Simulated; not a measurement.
# Si on W(100): change of the work function

Aim: the work function of W(100) at several coverages of Si (hollow site), and the dipole that each adsorbate carries.

Method: plane-wave DFT, PBE, built-in PAW.

### Step 1. Set-up

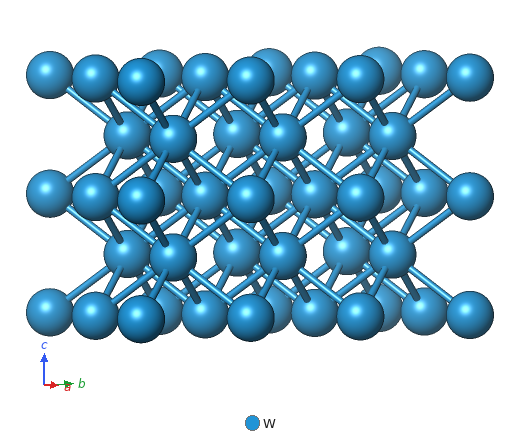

The cell as given, from the side, with the c axis up (tungsten blue). 2×3×1 cells are drawn. Some periodic images of atoms are drawn too.

The cell holds 5 atoms: 5 W. Cell: a = 3.160 Å, b = 3.160 Å, c = 24.320 Å, α = 90.0°, β = 90.0°, γ = 90.0°. Vacuum lies along c.

### Step 2. The clean slab

The bare slab comes first, as the zero from which every change is counted. The two lowest layers are held at bulk places and the upper ones relax. The dipole correction removes the false field that a one-sided slab makes across the periodic vacuum, so each face gets a flat vacuum level of its own.

Contents of input.yaml:

```yaml
crystal:
  lattice:
    - [3.16, 0.0, 0.0]
    - [0.0, 3.16, 0.0]
    - [0.0, 0.0, 24.32]
  atoms:
    - { symbol: W, position: [0.0, 0.0, 0.3700657895] }
    - { symbol: W, position: [0.5, 0.5, 0.4350328947] }
    - { symbol: W, position: [0.0, 0.0, 0.5] }
    - { symbol: W, position: [0.5, 0.5, 0.5649671053] }
    - { symbol: W, position: [0.0, 0.0, 0.6299342105] }
kpoints:
  mp_grid: { grid: [12, 12, 1] }
hamiltonian:
  xc: pbe
scf:
  occupations: { method: fermi_dirac, width: 0.1 }
  convergence: { dr2_threshold: 1.0e-08 }
efield:
  axis: 3
  dipole_correction: true
  ramp_position: 0.97
  ramp_width: 0.06
relax:
  f_tol: 0.02
  max_steps: 60
  constraints: [{ sites: [0, 1] }]
output:
  write_potential: true
  write_density: true
  volumetric_format: npy
```

Launch:

```sh
> dft run input.yaml --threads 4 --pin off --max-ram 16384MiB --backend cpu --events-out ev --progress --plain --runs-dir out
```

Numbers of over 12 decimals in the logs are rounded to 6 here.

The program printed:

```text
Engine: dft, aarch64-unknown-linux-gnu
Pseudopotentials: kind: paw
Pseudopotential: W, paw, valence charge 14, recommended cutoff 420 eV (normal), W.paw
Functional definition: PBE
  parameter kappa = 0.804
  parameter beta = 0.066725
  exchange = pbe_x(kappa = kappa, mu = beta*pi^2/3)
  correlation = pbe_c(beta = beta)
Crystal: 5 atoms, lattice volume = 242.850 Å³
Basis set: ecut = 420 eV, 4785 PW (Γ), exchange–correlation on 48×48×360 points (8 copies of the dense FFT grid, shifted against one another)
Bands: 42, of which v1, the nominal top of the filled ones, is band 35 counted from 1 (34 counted from 0)
Symmetry: 8 space group operations
k-points: 28 of 144
Non-local potential: W, projectors of the file, l = 0: 3, l = 1: 2, l = 2: 2, l = 3: 1
PAW form: soft (Blöchl's): semilocal exchange-correlation on the pseudo side does not see the compensation charge
PAW one-centre angular grid: W, 590 points (default); XC on 64 Gauss nodes
Initial density: superposition of atomic densities (neutral atoms: chi_scale 0, normalization atom), corrected by the library's trained network
Initial wavefunctions: pseudopotential atomic-orbital guess
Functional: x = pbe(κ = 0.804, μ = 0.219515), c = pbe(β = 0.066725)
SCF iter   1: F=—  HF=-51918.951096 eV  |F-HF|=—  |Δ(HF+E_count)|=         —  Δρ=5.95e-3  dr2=2.55e-1  ethr=1.77e-3  p=0.000 e·Å  D=6.81e-15 V/Å  ΔV_dip=-0.00 eV  dr2_dipole=1.36e-7  V_vac-E_F(+/−)=4.35/4.35 eV  ⟨swp⟩=8.6  Hψ=5700  notcnv=0
efield: sawtooth ramp at fractional position 0.9700 (set: `efield.ramp_position`, or a place that a band, a saddle search or an elastic batch's reference lends), width 0.0600; the density the first Hamiltonian is built on has a dipole p = 0.000 e·Å; the dipole correction subtracts the counter field D = 6.81e-15 V/Å, which shifts the + side's vacuum level by -0.00 eV against the − side's; the planar-averaged density in the ramp window peaks in size at 1.3e-5 e/Å³
preconditioner: auto → LDOS  [metal: Δε(μ)=0.012 eV  Ē_g=4.218 eV  σ=0.100 eV  W_gap=0.03  n_scr=44 (ndim 8)  ℏωp=13.1 eV  f_vac=0.578  D(μ)=6.08/eV (n_scr^D=36)  β→1.0]
SCF iter   2: F=—  HF=-51918.934199 eV  |F-HF|=—  |Δ(HF+E_count)|=   1.69e-2  Δρ=4.40e-3  dr2=1.09e-1  ethr=3.64e-4  p=0.000 e·Å  D=4.17e-6 V/Å  ΔV_dip=-0.00 eV  dr2_dipole=3.08e-7  V_vac-E_F(+/−)=4.26/4.26 eV  ⟨swp⟩=2.3  Hψ=2028  notcnv=0
SCF iter   3: F=—  HF=-51918.923002 eV  |F-HF|=—  |Δ(HF+E_count)|=   1.12e-2  Δρ=1.09e-3  dr2=7.42e-3  ethr=1.56e-4  p=0.000 e·Å  D=2.29e-6 V/Å  ΔV_dip=-0.00 eV  dr2_dipole=1.82e-8  V_vac-E_F(+/−)=4.26/4.26 eV  ⟨swp⟩=2.0  Hψ=1782  notcnv=0
SCF iter   4: F=—  HF=-51918.923165 eV  |F-HF|=—  |Δ(HF+E_count)|=   1.63e-4  Δρ=3.17e-4  dr2=3.30e-4  ethr=1.06e-5  p=0.000 e·Å  D=1.72e-6 V/Å  ΔV_dip=-0.00 eV  dr2_dipole=1.10e-9  V_vac-E_F(+/−)=4.24/4.24 eV  ⟨swp⟩=2.3  Hψ=1596  notcnv=0
SCF iter   5: F=—  HF=-51918.923261 eV  |F-HF|=—  |Δ(HF+E_count)|=   9.64e-5  Δρ=1.24e-4  dr2=3.15e-5  ethr=4.72e-7  p=0.000 e·Å  D=1.00e-6 V/Å  ΔV_dip=-0.00 eV  dr2_dipole=1.38e-10  V_vac-E_F(+/−)=4.23/4.23 eV  ⟨swp⟩=3.1  Hψ=2006  notcnv=0
SCF iter   6: F=—  HF=-51918.923293 eV  |F-HF|=—  |Δ(HF+E_count)|=   3.16e-5  Δρ=4.17e-5  dr2=4.78e-6  ethr=4.50e-8  p=0.000 e·Å  D=1.96e-7 V/Å  ΔV_dip=-0.00 eV  dr2_dipole=5.97e-16  V_vac-E_F(+/−)=4.23/4.23 eV  ⟨swp⟩=2.6  Hψ=2033  notcnv=0
SCF iter   7: F=—  HF=-51918.923579 eV  |F-HF|=—  |Δ(HF+E_count)|=   2.87e-4  Δρ=1.09e-5  dr2=2.41e-7  ethr=6.83e-9  p=0.000 e·Å  D=5.72e-8 V/Å  ΔV_dip=-0.00 eV  dr2_dipole=9.73e-12  V_vac-E_F(+/−)=4.23/4.23 eV  ⟨swp⟩=3.0  Hψ=2273  notcnv=0
SCF iter   8: F=—  HF=-51918.923580 eV  |F-HF|=—  |Δ(HF+E_count)|=   8.23e-7  Δρ=2.94e-6  dr2=3.54e-8  ethr=3.44e-10  p=-0.000 e·Å  D=-2.19e-9 V/Å  ΔV_dip=0.00 eV  dr2_dipole=1.09e-13  V_vac-E_F(+/−)=4.23/4.23 eV  ⟨swp⟩=3.1  Hψ=2343  notcnv=0
SCF iter   9: F=-51918.923580 eV  HF=-51918.923580 eV  |F-HF|=8.37e-9  |Δ(HF+E_count)|=   5.98e-8  Δρ=8.67e-7  dr2=5.35e-9  ethr=1.43e-11  p=-0.000 e·Å  D=-1.94e-8 V/Å  ΔV_dip=0.00 eV  dr2_dipole=1.47e-12  V_vac-E_F(+/−)=4.23/4.23 eV  ⟨swp⟩=11.4  Hψ=8999  notcnv=0
SCF 1 converged in 9 iterations: F = -51918.923580 eV  dr2 = 5.35e-9
  greatest PAW one-centre occupation: 1.000 electrons in one spin orbital (limit 2), on the W atom at site 0 (counted from 0), in its partial waves of l = 0
relax step   1: F+E_penalty+E_count = -51918.92358024 eV  Δ(F+E_penalty+E_count) = +0.000e0 eV  max|allowed force component| = 1.592e0 eV/Å  Δτ_max = 0.0000 Å  (9 SCF iters, accepted)
Initial density: handed on by an earlier stage of this run
Initial wavefunctions: those handed on with the density
SCF iter   1: F=—  HF=-51918.860680 eV  |F-HF|=—  |Δ(HF+E_count)|=         —  Δρ=1.54e-2  dr2=6.16e0  ethr=3.10e-3  p=-0.000 e·Å  D=-1.58e-7 V/Å  ΔV_dip=0.00 eV  dr2_dipole=1.87e0  V_vac-E_F(+/−)=4.30/4.30 eV  ⟨swp⟩=6.5  Hψ=3751  notcnv=0
efield: sawtooth ramp at fractional position 0.9700 (set: `efield.ramp_position`, or a place that a band, a saddle search or an elastic batch's reference lends), width 0.0600; the density the first Hamiltonian is built on has a dipole p = -0.000 e·Å; the dipole correction subtracts the counter field D = -1.58e-7 V/Å, which shifts the + side's vacuum level by +0.00 eV against the − side's; the planar-averaged density in the ramp window peaks in size at 1.5e-6 e/Å³
preconditioner: auto → LDOS  [metal: Δε(μ)=0.006 eV  Ē_g=4.379 eV  σ=0.100 eV  W_gap=0.01  n_scr=44 (ndim 8)  ℏωp=13.1 eV  f_vac=0.587  D(μ)=5.24/eV (n_scr^D=14)  β→1.0]
SCF iter   2: F=—  HF=-51918.713984 eV  |F-HF|=—  |Δ(HF+E_count)|=   1.47e-1  Δρ=5.16e-3  dr2=4.47e-1  ethr=3.10e-3  p=0.010 e·Å  D=7.11e-3 V/Å  ΔV_dip=-0.17 eV  dr2_dipole=4.53e-2  V_vac-E_F(+/−)=4.02/4.20 eV  ⟨swp⟩=2.5  Hψ=1825  notcnv=0
SCF iter   3: F=—  HF=-51918.691290 eV  |F-HF|=—  |Δ(HF+E_count)|=   2.27e-2  Δρ=2.17e-3  dr2=7.74e-2  ethr=6.38e-4  p=0.001 e·Å  D=9.34e-4 V/Å  ΔV_dip=-0.02 eV  dr2_dipole=4.37e-3  V_vac-E_F(+/−)=4.21/4.23 eV  ⟨swp⟩=2.5  Hψ=1825  notcnv=0
SCF iter   4: F=—  HF=-51918.684666 eV  |F-HF|=—  |Δ(HF+E_count)|=   6.62e-3  Δρ=4.62e-4  dr2=2.96e-3  ethr=1.11e-4  p=0.004 e·Å  D=2.87e-3 V/Å  ΔV_dip=-0.07 eV  dr2_dipole=7.96e-4  V_vac-E_F(+/−)=4.16/4.23 eV  ⟨swp⟩=2.2  Hψ=1741  notcnv=0
SCF iter   5: F=—  HF=-51918.684365 eV  |F-HF|=—  |Δ(HF+E_count)|=   3.01e-4  Δρ=1.49e-4  dr2=1.60e-4  ethr=4.23e-6  p=0.004 e·Å  D=3.15e-3 V/Å  ΔV_dip=-0.08 eV  dr2_dipole=3.00e-6  V_vac-E_F(+/−)=4.15/4.23 eV  ⟨swp⟩=2.4  Hψ=1933  notcnv=0
[...]
SCF iter   6: F=—  HF=-51919.034438 eV  |F-HF|=—  |Δ(HF+E_count)|=   2.45e-6  Δρ=3.86e-5  dr2=9.60e-6  ethr=8.13e-8  p=0.007 e·Å  D=5.01e-3 V/Å  ΔV_dip=-0.12 eV  dr2_dipole=2.38e-6  V_vac-E_F(+/−)=4.13/4.25 eV  ⟨swp⟩=2.0  Hψ=1754  notcnv=0
SCF iter   7: F=—  HF=-51919.034732 eV  |F-HF|=—  |Δ(HF+E_count)|=   2.94e-4  Δρ=1.68e-5  dr2=1.14e-6  ethr=1.37e-8  p=0.006 e·Å  D=4.83e-3 V/Å  ΔV_dip=-0.12 eV  dr2_dipole=2.79e-7  V_vac-E_F(+/−)=4.13/4.25 eV  ⟨swp⟩=2.3  Hψ=1674  notcnv=0
SCF iter   8: F=—  HF=-51919.034732 eV  |F-HF|=—  |Δ(HF+E_count)|=   3.20e-7  Δρ=6.21e-6  dr2=1.03e-7  ethr=1.62e-9  p=0.006 e·Å  D=4.79e-3 V/Å  ΔV_dip=-0.12 eV  dr2_dipole=1.66e-10  V_vac-E_F(+/−)=4.13/4.25 eV  ⟨swp⟩=2.5  Hψ=1992  notcnv=0
SCF iter   9: F=—  HF=-51919.034733 eV  |F-HF|=—  |Δ(HF+E_count)|=   1.32e-7  Δρ=2.55e-6  dr2=3.68e-8  ethr=1.43e-11  p=0.006 e·Å  D=4.77e-3 V/Å  ΔV_dip=-0.12 eV  dr2_dipole=6.24e-10  V_vac-E_F(+/−)=4.13/4.25 eV  ⟨swp⟩=12.2  Hψ=9836  notcnv=0
SCF iter  10: F=-51919.034733 eV  HF=-51919.034733 eV  |F-HF|=8.15e-9  |Δ(HF+E_count)|=   8.21e-9  Δρ=7.82e-7  dr2=2.91e-9  ethr=1.43e-11  p=0.006 e·Å  D=4.77e-3 V/Å  ΔV_dip=-0.12 eV  dr2_dipole=2.47e-11  V_vac-E_F(+/−)=4.13/4.25 eV  ⟨swp⟩=9.2  Hψ=8766  notcnv=0
SCF 3 converged in 10 iterations: F = -51919.034733 eV  dr2 = 2.91e-9
relax step   3: F+E_penalty+E_count = -51919.03473260 eV  Δ(F+E_penalty+E_count) = -1.112e-1 eV  max|allowed force component| = 2.016e-1 eV/Å  Δτ_max = 0.0990 Å  (10 SCF iters, accepted)
SCF iter   1: F=—  HF=-51919.036582 eV  |F-HF|=—  |Δ(HF+E_count)|=         —  Δρ=7.31e-4  dr2=7.74e-3  ethr=3.62e-4  p=0.006 e·Å  D=4.77e-3 V/Å  ΔV_dip=-0.12 eV  dr2_dipole=1.41e-3  V_vac-E_F(+/−)=4.13/4.25 eV  ⟨swp⟩=1.9  Hψ=1723  notcnv=0
efield: sawtooth ramp at fractional position 0.9700 (set: `efield.ramp_position`, or a place that a band, a saddle search or an elastic batch's reference lends), width 0.0600; the density the first Hamiltonian is built on has a dipole p = 0.006 e·Å; the dipole correction subtracts the counter field D = 4.77e-3 V/Å, which shifts the + side's vacuum level by -0.12 eV against the − side's; the planar-averaged density in the ramp window peaks in size at 2.1e-6 e/Å³
preconditioner: auto → LDOS  [metal: Δε(μ)=0.017 eV  Ē_g=4.256 eV  σ=0.100 eV  W_gap=0.04  n_scr=44 (ndim 8)  ℏωp=13.1 eV  f_vac=0.581  D(μ)=6.09/eV (n_scr^D=36)  β→1.0]
SCF iter   2: F=—  HF=-51919.036463 eV  |F-HF|=—  |Δ(HF+E_count)|=   1.19e-4  Δρ=4.41e-4  dr2=2.28e-3  ethr=1.11e-5  p=0.006 e·Å  D=4.44e-3 V/Å  ΔV_dip=-0.11 eV  dr2_dipole=2.62e-5  V_vac-E_F(+/−)=4.14/4.25 eV  ⟨swp⟩=2.0  Hψ=1771  notcnv=0
SCF iter   3: F=—  HF=-51919.036284 eV  |F-HF|=—  |Δ(HF+E_count)|=   1.79e-4  Δρ=1.27e-4  dr2=1.73e-4  ethr=3.26e-6  p=0.006 e·Å  D=4.65e-3 V/Å  ΔV_dip=-0.11 eV  dr2_dipole=2.42e-8  V_vac-E_F(+/−)=4.14/4.25 eV  ⟨swp⟩=2.1  Hψ=1634  notcnv=0
SCF iter   4: F=—  HF=-51919.036259 eV  |F-HF|=—  |Δ(HF+E_count)|=   2.49e-5  Δρ=2.81e-5  dr2=2.75e-6  ethr=2.47e-7  p=0.006 e·Å  D=4.59e-3 V/Å  ΔV_dip=-0.11 eV  dr2_dipole=2.07e-8  V_vac-E_F(+/−)=4.14/4.25 eV  ⟨swp⟩=3.1  Hψ=1945  notcnv=0
SCF iter   5: F=—  HF=-51919.036537 eV  |F-HF|=—  |Δ(HF+E_count)|=   2.78e-4  Δρ=1.20e-5  dr2=5.50e-7  ethr=3.93e-9  p=0.006 e·Å  D=4.56e-3 V/Å  ΔV_dip=-0.11 eV  dr2_dipole=7.15e-9  V_vac-E_F(+/−)=4.14/4.25 eV  ⟨swp⟩=2.9  Hψ=2276  notcnv=0
SCF iter   6: F=—  HF=-51919.036538 eV  |F-HF|=—  |Δ(HF+E_count)|=   4.48e-7  Δρ=5.04e-6  dr2=1.34e-7  ethr=7.85e-10  p=0.006 e·Å  D=4.56e-3 V/Å  ΔV_dip=-0.11 eV  dr2_dipole=2.24e-9  V_vac-E_F(+/−)=4.14/4.25 eV  ⟨swp⟩=2.3  Hψ=1805  notcnv=0
SCF iter   7: F=—  HF=-51919.036538 eV  |F-HF|=—  |Δ(HF+E_count)|=   1.56e-7  Δρ=1.69e-6  dr2=1.86e-8  ethr=1.91e-10  p=0.006 e·Å  D=4.56e-3 V/Å  ΔV_dip=-0.11 eV  dr2_dipole=2.72e-10  V_vac-E_F(+/−)=4.14/4.25 eV  ⟨swp⟩=2.4  Hψ=1669  notcnv=0
SCF iter   8: F=-51919.036538 eV  HF=-51919.036538 eV  |F-HF|=9.17e-10  |Δ(HF+E_count)|=   2.06e-8  Δρ=2.85e-7  dr2=4.76e-10  ethr=1.43e-11  p=0.006 e·Å  D=4.56e-3 V/Å  ΔV_dip=-0.11 eV  dr2_dipole=4.89e-11  V_vac-E_F(+/−)=4.14/4.25 eV  ⟨swp⟩=11.2  Hψ=8810  notcnv=0
SCF 4 converged in 8 iterations: F = -51919.036538 eV  dr2 = 4.76e-10
relax step   4: F+E_penalty+E_count = -51919.03653794 eV  Δ(F+E_penalty+E_count) = -1.805e-3 eV  max|allowed force component| = 1.013e-2 eV/Å  Δτ_max = 0.0132 Å  (8 SCF iters, accepted)
NSCF: frozen V_eff on 28 k-points
the band table was solved once a step of the walk had ended and its energy, with any forces and stress, was formed, with the checks that follow a solve (5706 applications of the Hamiltonian). They found nothing against the state; the energy, forces and stress were not computed again (output.eigenvalues in the input reference)
WARN: The output density's exchange-correlation potential varies sharply where the density is thin. Do not read a vacuum level from v_tot or v_xc, or from such a field of the output density. On a cell that repeats whose density bears no net charge and no dipole along the vacuum's axis use v_es (v_loc + v_h of the components); under efield.dipole_correction with no amplitude use v_es + v_field, which holds any externa [...]
SCF converged after 8 iterations
Free energy (F): -51919.036538 eV
Harris-Foulkes:  -51919.036538 eV  (|F-HF|=9.17e-10)
Internal energy: -51918.841452 eV  (E = F + TS)
E sigma→0 (E₀):  -51918.938995 eV
Entropy (-TS):   -0.195086 eV (-39.017 meV/atom)
Fermi energy:    4.625999 eV
Dipole field:    D = 0.004553 V/Å  (p = 0.006111 e·Å, saw-weighted, corrected)
Work function:   Φ+ = 4.1402 eV   Φ− = 4.2509 eV
Levels:          The Fermi level and band energies are counted from a zero that moves with the ramp; work functions are not
--- Per-component energies (eV) ---
  E_band       = -1645.874117
  E_kinetic    = 2239.392053
  E_local      = -86026.431704  (includes V_loc(G=0)·N_el)
  E_nonlocal   = 8.030762
  E_hartree    = 41971.393780
  E_xc         = -1327.462600
  E_vxc        = -1184.410986  (∫ρ·V_xc dr)
  E_paw        = -42812.968297  (= ΣΔE_a)
  E_vpaw       = -625.239658  (= ΣTr[D̂ρ^β])
  E_aug_tail   = -0.000292  (compensation charges beyond the density's cutoff)
  E_efield     = 0.000014  (sawtooth field / dipole correction)
  E_vefield    = 0.001484  (∫n·V_field dr)
  E_ewald      = 34029.204834
  E_smearing   = -0.195086  (= −TS)
  E_closure    = -0.000000  (closes the sum)
  Σ components = -51919.036538   (vs F -51919.036538, Δ=0.00e0)
--- Forces (eV/Å), atoms counted from 1 ---
  atom   1  W      0.00000000    -0.00000000     1.17619827
  atom   2  W     -0.00000000     0.00000000    -1.16365842
  atom   3  W      0.00000000     0.00000000     0.00643896
  atom   4  W     -0.00000000     0.00000000    -0.00883341
  atom   5  W     -0.00000000     0.00000000    -0.01013391
  max |Σ_I F_I| component: 1.15e-5 eV/Å
--- Band table (eV; the first three rows and the last of 28) ---
  k-point 0: bands = [... 31 lower, 3.9668, 3.9668, 4.2629, 4.3964, 4.5526, 4.7209, 4.7256, 4.7256, ... 3 higher]
  k-point 1: bands = [... 31 lower, 3.9951, 4.0760, 4.0848, 4.3099, 4.4402, 4.6657, 5.2346, 5.2855, ... 3 higher]
  k-point 2: bands = [... 31 lower, 3.8308, 3.8974, 3.9275, 4.0569, 4.7980, 5.0730, 5.4757, 5.6383, ... 3 higher]
  k-point 27: bands = [... 31 lower, 3.6812, 3.6812, 6.3929, 6.3929, 6.4506, 6.5904, 7.0051, 7.0051, ... 3 higher]
--- Relaxed structure (4 steps of the walk, 3 accepted, 0 SCFs on fresh bases) ---
  F+E_penalty+E_count = -51919.03653794 eV   max|allowed force component| = 1.013e-2 eV/Å
  atoms:
    - { symbol: W, position: [0.0, 0.0, 0.3700657895] }
    - { symbol: W, position: [0.500000, 0.500000, 0.435033] }
    - { symbol: W, position: [0, 0, 0.499966] }
    - { symbol: W, position: [0.500000, 0.500000, 0.567590] }
    - { symbol: W, position: [-5.274927382685451e-18, 0, 0.626407] }
```

Elapsed: 31 s, on 4 threads of Arm Neoverse V1, shared host; peak memory 0.63 GiB; 2 min of CPU time.

Step by step:

```csv
step,energy less that of the first step (eV),largest force component (eV/Å)
1,0.0000,1.5923
2,0.2389,2.9711
3,-0.1112,0.2016
4,-0.1130,0.0101
```

Relaxation step 2 was tried and not accepted.

Forces are held to the 8 operations that the run works with; a distortion that breaks them can't arise in this run.

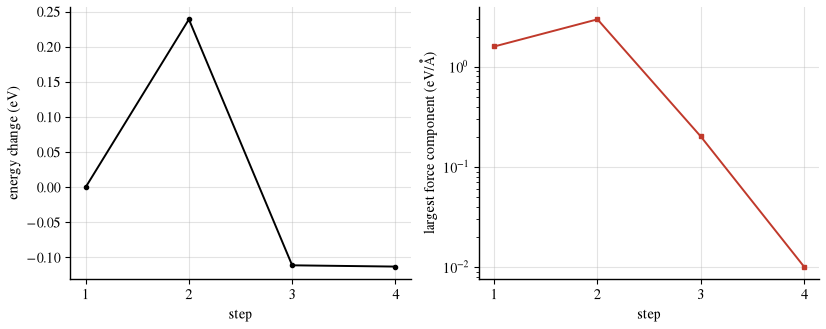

Energy and largest force along the relaxation.

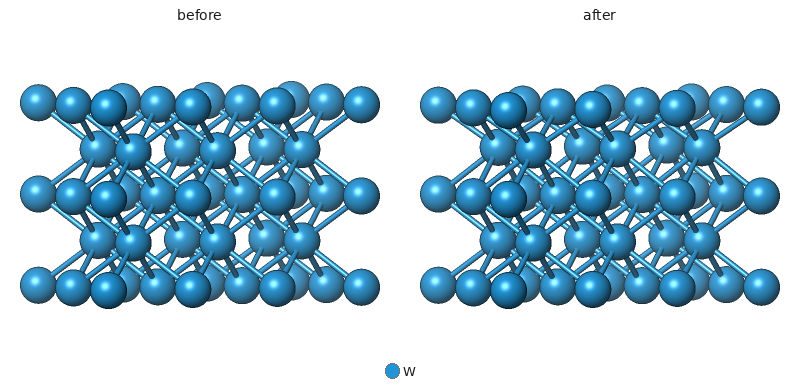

Before and after, at one scale.

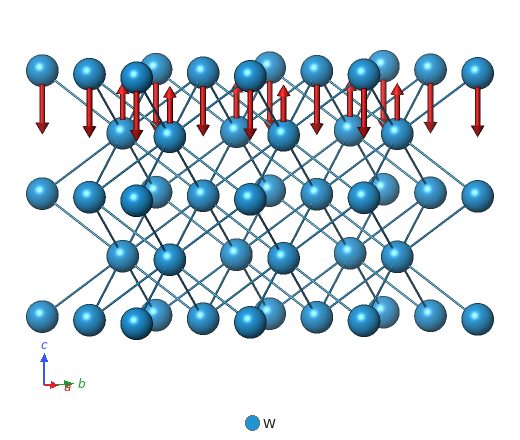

Displacements in the relaxation, exaggerated; the longest in the cell stands for 0.09 Å. 2×3×1 cells are drawn. Some periodic images of atoms are drawn too.

The atoms that moved most (Å):

```csv
atom,dx,dy,dz,length
W5,0.000,0.000,-0.086,0.086
W4,0.000,0.000,0.064,0.064
```

The relaxed structure:

```xyz
5
Lattice="3.1600 0.0000 0.0000 0.0000 3.1600 0.0000 0.0000 0.0000 24.3200" Properties=species:S:1:pos:R:3
W     0.0000    0.0000    9.0000
W     1.5800    1.5800   10.5800
W     0.0000    0.0000   12.1592
W     1.5800    1.5800   13.8038
W     0.0000    0.0000   15.2342
```

This step gave:

```
energy at zero smearing        : -51918.9390 eV
work function, upper face      : 4.140 eV
work function, lower face      : 4.251 eV
dipole along the normal        : 0.006111 e·Å
step between the vacuum levels : -0.1107 eV
```

Running mean over 1.58 Å of the planar mean; the ramp of the sawtooth is left out. Electron's electrostatic potential energy less the Fermi level against z:

```csv
z (Å),electron's electrostatic potential energy less the Fermi level (eV)
3,4.25
4,4.25
5,4.24
6,4.16
7,3.41
8,-2.58
9,-11.3
10,-12.4
11,-12.6
12,-12.6
13,-12.0
14,-13.4
15,-13.0
16,-5.21
17,2.77
18,3.99
19,4.12
20,4.14
21,4.14
```

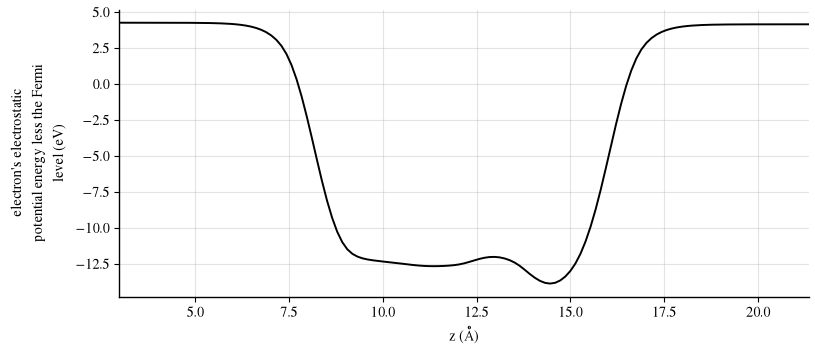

Electron's electrostatic potential energy less the Fermi level, plotted against z.

The relaxation took 4 steps and lowered the energy by 0.11 eV; the largest force on the free atoms ends at 0.010 eV/Å.

The work function of the upper face is 4.14 eV.

(Continued in part 2 of 4.)

[Logs are printed without paths, hosts, clocks, repeated set-up lines and the standing remarks that a program may print on its own settings, such as how far it seeks lower states.]

[Hosts, paths, dates, database ids (printed as entryN), source tags and the programs' standing remarks are cut or masked in the printed files.]

[Maps of the electrostatic potential energy from the program leave out the sawtooth potential of an applied field or a dipole correction, so their vacuum need not be flat; planar profiles and work functions include it.]
